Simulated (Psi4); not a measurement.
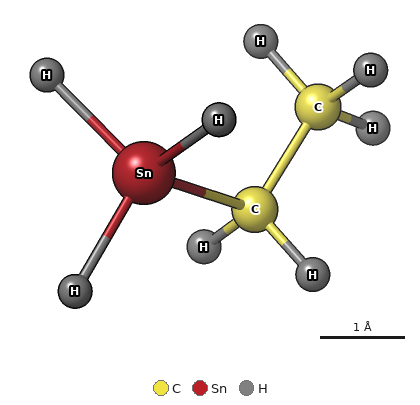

Figure 1. The structure as given in the input (ball-and-stick view, seen at an oblique angle). Sticks mark near contacts. Bond lengths as drawn: C–C 1.52 Å, C–H 1.09 Å, C–Sn 2.15 Å and H–Sn 1.71 Å.

**Single-point calculation, with input and output: C₂H₈Sn**

- system: C₂H₈Sn, SMILES C[CH2][SnH3]
- method: wB97M-V/def2-TZVPP, RKS, core potentials def2 (Psi4 1.11)

The geometry was optimised with PBE0/def2-TZVP.

Input file (input.inp)
```
memory 5500 mb

molecule mol {
  C
  C 1 1.521225
  Sn 2 2.150517 1 113.25487
  H 1 1.093001 2 111.71799 3 -59.50044
  H 1 1.093055 4 107.25105 2 -122.77541
  H 1 1.094192 4 107.23052 5 -114.89373
  H 2 1.092595 1 111.11665 4 61.16624
  H 2 1.092608 7 106.74421 1 -121.28191
  H 3 1.711395 2 109.70323 7 -63.52229
  H 3 1.711383 9 108.4826 2 119.81126
  H 3 1.710237 10 108.94879 9 -118.49835
  units angstrom
  symmetry c1
}

set {
  basis                def2-TZVPP
  reference            rks
  scf_type             df
  dft_radial_points    99
  dft_spherical_points 590
  dft_vv10_postscf     true
}

energy('wb97m-v')
```

Hardware: 2 threads of AMD EPYC (Zen 5), 32 GiB of memory available, shared host.

Run as:
```bash
psi4 -i input.inp -o input.out -n 2
```

Output
```
Psi4 1.11 release

   => Loading Basis Set <=

    Name: DEF2-TZVPP
    Role: ORBITAL
    Keyword: BASIS

    !!!  WARNING: ECP capability is in beta. Please check occupations closely.  !!!

         ---------------------------------------------------------
                                   SCF
                              RKS Reference
                        2 Threads,   5245 MiB Core
         ---------------------------------------------------------

  ==> Geometry <==

    Molecular point group: c1
    Full point group: C1

    Geometry (in Angstrom), charge = 0, multiplicity = 1:

       Center              X                  Y                   Z               Mass
    ------------   -----------------  -----------------  -----------------  -----------------
         C            0.000003786920     1.602173261965    -2.059257386969    12.000000000000
         C            0.000003786920     1.602173261965    -0.538032386969    12.000000000000
         SN           0.000003786920    -0.373630693080     0.311038928363   119.902201630000
         H            0.874919683661     1.086817463307    -2.463709807433     1.007825032230
         H           -0.885108068186     1.104892253394    -2.464297922583     1.007825032230
         H            0.010538113967     2.620847523452    -2.458566677870     1.007825032230
         H            0.876690061566     2.122022146558    -0.144405473433     1.007825032230
         H           -0.876994524705     2.121699228274    -0.144638216444     1.007825032230
         H            1.386337740341    -1.227894249220    -0.215444492332     1.007825032230
         H           -1.391184291605    -1.224477076172    -0.208083345519     1.007825032230
         H            0.004260570008    -0.306202621912     2.019940894886     1.007825032230

  Running in c1 symmetry.

  Rotational constants: A =      0.68877  B =      0.09474  C =      0.08947 [cm^-1]
  Rotational constants: A =  20648.75661  B =   2840.08697  C =   2682.14935 [MHz]
  Nuclear repulsion =  138.973247159978854

  Charge       = 0
  Multiplicity = 1
  Electrons    = 42
  Nalpha       = 21
  Nbeta        = 21

  ==> Algorithm <==

  SCF Algorithm Type is DF.
  DIIS enabled.
  MOM disabled.
  Fractional occupation disabled.
  Guess Type is SAD.
  Energy threshold   = 1.00e-06
  Density threshold  = 1.00e-06
  Integral threshold = 1.00e-12

  ==> Primary Basis <==

  Basis Set: DEF2-TZVPP
    Blend: DEF2-TZVPP
    Number of shells: 86
    Number of basis functions: 224
    Number of Cartesian functions: 251
    Spherical Harmonics?: true
    Max angular momentum: 3

  Core potential: DEF2-TZVPP
    Number of shells: 4
    Number of ECP primitives: 18
    Number of ECP core electrons: 28
    Max angular momentum: 3

  ==> DFT Potential <==

   => LibXC <=

    Version 7.1.2

   => Composite Functional: WB97M-V <=

    wB97M-V Hyb-GGA Exchange-Correlation Functional

    Deriv               =              1
    GGA                 =           TRUE
    Meta                =           TRUE

    Exchange Hybrid     =           TRUE
    MP2 Hybrid          =          FALSE

   => Exchange-Correlation Functionals <=

    1.0000   wB97M-V exchange-correlation functional

   => Exact (HF) Exchange <=

    0.8500            HF,LR [omega = 0.3000]
    0.1500               HF

   => LibXC Density Thresholds  <==

    XC_HYB_MGGA_XC_WB97M_V:  1.00E-13

   => VV10 Non-Local Parameters <=

    VV10 B              =     6.0000E+00
    VV10 C              =     1.0000E-02

   => Molecular Quadrature <=

    Radial Scheme          =       TREUTLER
    Pruning Scheme         =           NONE
    Nuclear Scheme         =       TREUTLER

    Blocking Scheme        =         OCTREE
    BS radius alpha        =              1
    Pruning alpha          =              1
    Radial Points          =             99
    Spherical Points       =            590
    Total Points           =         608413
    Total Blocks           =           4292
    Max Points             =            256
    Max Functions          =            221
    Weights Tolerance      =       1.00E-15

   => Loading Basis Set <=

    Name: (DEF2-TZVPP AUX)
    Role: JKFIT
    Keyword: DF_BASIS_SCF

  ==> Integral Setup <==

  DFHelper Memory: AOs need 0.564 GiB; user supplied 0.564 GiB.
  SCF_SUBTYPE=INCORE selected. In-core MEM_DF algorithm will be used.
  Using in-core AOs.

  ==> MemDFJK: Density-Fitted J/K Matrices <==

    J tasked:                   Yes
    K tasked:                   Yes
    wK tasked:                  Yes
    Omega:                3.000E-01
    Memory [MiB]:               577
    Algorithm:                 Core
    Schwarz Cutoff:           1E-12
    Mask sparsity (%):       4.4324
    Fitting Condition:        1E-10

   => Auxiliary Basis Set <=

  Basis Set: (DEF2-TZVPP AUX)
    Blend: DEF2-UNIVERSAL-JKFIT
    Number of shells: 144
    Number of basis functions: 512
    Number of Cartesian functions: 647
    Spherical Harmonics?: true
    Max angular momentum: 5

  Cached 33.3% of DFT collocation blocks in 2.314 [GiB].

  Minimum eigenvalue in the overlap matrix is 3.1073326127E-04.
  Reciprocal condition number of the overlap matrix is 3.5870604921E-05.
    Using symmetric orthogonalization.

  ==> Pre-Iterations <==

  SCF Guess: Superposition of Atomic Densities via on-the-fly atomic UHF (no occupation information).

 WARNING: Atomic UHF is not converging! Try casting from a smaller basis or call Rob at CCMST.
   -------------------------
    Irrep   Nso     Nmo
   -------------------------
     A        224     224
   -------------------------
    Total     224     224
   -------------------------

  VV10: post-SCF option active

  ==> Iterations <==

                           Total Energy        Delta E     RMS |[F,P]|

   @DF-RKS iter SAD:  -293.67140148080676   -2.93671e+02   0.00000e+00
   @DF-RKS iter   1:  -295.06107000426772   -1.38967e+00   3.57242e-03 ADIIS/DIIS
   @DF-RKS iter   2:  -295.17238013665650   -1.11310e-01   2.96447e-03 ADIIS/DIIS
   @DF-RKS iter   3:  -295.37106664431354   -1.98687e-01   2.49779e-04 ADIIS/DIIS
   @DF-RKS iter   4:  -295.37249106172987   -1.42442e-03   1.11341e-04 ADIIS/DIIS
   @DF-RKS iter   5:  -295.37276571481976   -2.74653e-04   1.88998e-05 DIIS
   @DF-RKS iter   6:  -295.37278178113331   -1.60663e-05   6.40278e-06 DIIS
   @DF-RKS iter   7:  -295.37278317993474   -1.39880e-06   1.41880e-06 DIIS
   @DF-RKS iter   8:  -295.37278329798562   -1.18051e-07   4.92272e-07 DIIS
  Energy and wave function converged.

  ==> Computing Non-Self-Consistent VV10 Energy Correction <==

  ==> Post-Iterations <==

   Electrons on quadrature grid:
      Ntotal   =   41.9999976352 ; deviation = -2.365e-06

    Orbital Energies [Eh]
    ---------------------

    Doubly Occupied:

       1A    -10.346764     2A    -10.341194     3A     -5.241367
       4A     -3.571602     5A     -3.571542     6A     -3.570422
       7A     -1.132296     8A     -1.132261     9A     -1.131335
      10A     -1.127109    11A     -1.126992    12A     -0.880612
      13A     -0.734326    14A     -0.615428    15A     -0.554947
      16A     -0.522346    17A     -0.479816    18A     -0.454420
      19A     -0.408613    20A     -0.407052    21A     -0.368728

    Virtual:

      22A      0.058587    23A      0.083026    24A      0.084774
      25A      0.096812    26A      0.121362    27A      0.141264
      28A      0.144258    29A      0.161712    30A      0.177714
      31A      0.187165    32A      0.188732    33A      0.196145
      34A      0.231065    35A      0.258991    36A      0.270347
      37A      0.280617    38A      0.302391    39A      0.310691
      40A      0.351850    41A      0.354768    42A      0.364789
      43A      0.403510    44A      0.420480    45A      0.454025
      46A      0.462671    47A      0.486581    48A      0.488418
      49A      0.495782    50A      0.510321    51A      0.516730
      52A      0.541425    53A      0.550859    54A      0.567284
      55A      0.635053    56A      0.649859    57A      0.653336
      58A      0.657362    59A      0.664314    60A      0.726277
      61A      0.730627    62A      0.764861    63A      0.823686
      64A      0.854761    65A      0.858516    66A      0.909428
      67A      0.916856    68A      0.938216    69A      0.953186
      70A      0.994358    71A      1.013768    72A      1.020369
      73A      1.046226    74A      1.047177    75A      1.074474
      76A      1.090968    77A      1.094787    78A      1.096976
      79A      1.134513    80A      1.136246    81A      1.162628
      82A      1.165001    83A      1.175848    84A      1.194783
      85A      1.199441    86A      1.208411    87A      1.244675
      88A      1.250035    89A      1.286767    90A      1.288175
      91A      1.307202    92A      1.322558    93A      1.406948
      94A      1.462870    95A      1.467931    96A      1.489510
      97A      1.513986    98A      1.517133    99A      1.520869
     100A      1.547080   101A      1.553468   102A      1.618064
     103A      1.642184   104A      1.659485   105A      1.691606
     106A      1.777451   107A      1.784533   108A      2.072140
     109A      2.098100   110A      2.113994   111A      2.163217
     112A      2.223177   113A      2.384375   114A      2.465127
     115A      2.467726   116A      2.475311   117A      2.492440
     118A      2.522334   119A      2.538610   120A      2.573819
     121A      2.574152   122A      2.584889   123A      2.603562
     124A      2.654006   125A      2.677011   126A      2.686468
     127A      2.733812   128A      2.772995   129A      2.786946
     130A      2.865559   131A      2.925422   132A      2.937642
     133A      2.947681   134A      2.962910   135A      2.969300
     136A      3.068876   137A      3.083086   138A      3.125210
     139A      3.144955   140A      3.161083   141A      3.216547
     142A      3.222505   143A      3.224718   144A      3.257745
     145A      3.258428   146A      3.295332   147A      3.306186
     148A      3.329373   149A      3.331032   150A      3.367099
     151A      3.409253   152A      3.440273   153A      3.452581
     154A      3.481294   155A      3.491506   156A      3.504328
     157A      3.507268   158A      3.541584   159A      3.552749
     160A      3.584397   161A      3.591469   162A      3.642957
     163A      3.668317   164A      3.690722   165A      3.728226
     166A      3.744789   167A      3.785836   168A      3.791021
     169A      3.799257   170A      3.817432   171A      3.853240
     172A      3.860113   173A      3.900220   174A      3.956896
     175A      3.966689   176A      4.002645   177A      4.009250
     178A      4.015748   179A      4.025880   180A      4.037411
     181A      4.047534   182A      4.049239   183A      4.120922
     184A      4.123188   185A      4.147881   186A      4.180364
     187A      4.187360   188A      4.221750   189A      4.316742
     190A      4.322917   191A      4.378854   192A      4.396328
     193A      4.476795   194A      4.543474   195A      4.558592
     196A      4.605469   197A      4.618216   198A      4.674027
     199A      4.688014   200A      4.719600   201A      4.854104
     202A      4.874172   203A      4.934984   204A      4.975991
     205A      5.026106   206A      5.211247   207A      5.233249
     208A      5.331047   209A      5.354953   210A      5.367224
     211A      5.407291   212A      5.437871   213A      5.490194
     214A      5.514163   215A      5.662914   216A      5.669967
     217A      5.710579   218A     23.408683   219A     23.871429
     220A     37.044625   221A     37.394861   222A     37.397902
     223A     37.437723   224A    113.812221

    Final Occupation by Irrep:
              A
    DOCC [    21 ]
    NA   [    21 ]
    NB   [    21 ]

  @DF-RKS Final Energy:  -295.21270594227167

   => Energetics <=

    Nuclear Repulsion Energy =            138.9732471599788539
    One-Electron Energy =                -759.9679655815117485
    Two-Electron Energy =                 347.4393062317199110
    DFT Exchange-Correlation Energy =     -21.8174008121053227
    Empirical Dispersion Energy =           0.0000000000000000
    VV10 Nonlocal Energy =                  0.1601070596466461
    Total Energy =                       -295.2127059422716684

Computation Completed

Properties will be evaluated at   0.000000,   0.000000,   0.000000 [a0]

Properties computed using the SCF density matrix

 Multipole Moments:

 ------------------------------------------------------------------------------------
     Multipole            Electronic (a.u.)      Nuclear  (a.u.)        Total (a.u.)
 ------------------------------------------------------------------------------------

 L = 1.  Multiply by 2.5417464519 to convert [e a0] to [Debye]
 Dipole X            :          0.0010222           -0.0007785            0.0002437
 Dipole Y            :        -32.3624018           32.6996481            0.3372463
 Dipole Z            :         27.8779315          -28.0059061           -0.1279746
 Magnitude           :                                                    0.3607113

 ------------------------------------------------------------------------------------

	total time  =         52 seconds =       0.87 minutes

    Psi4 run time: 0:00:51.55
```

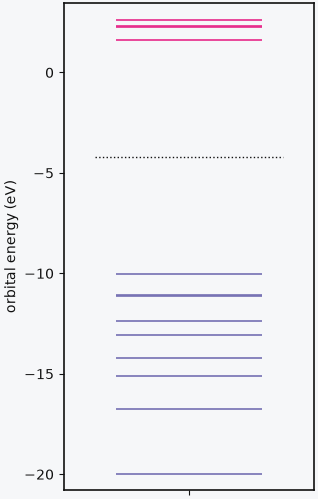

Figure 2. Orbital energies near the frontier; the dotted line parts filled from empty levels, and levels within 0.02 eV of each other stand side by side. Highest filled −10.03 eV, lowest empty 1.59 eV, 11.62 eV apart.

Results in brief

| quantity | value |
| --- | --- |
| outcome | converged |
| total energy | −295.212706 hartree |
| basis functions | 224 |
| HOMO | −10.03 eV |
| LUMO | 1.59 eV |
| dipole moment | 0.92 D |
| wall time | 53 s (CPU time 3.2 min) |
| peak memory | 3.2 GiB |
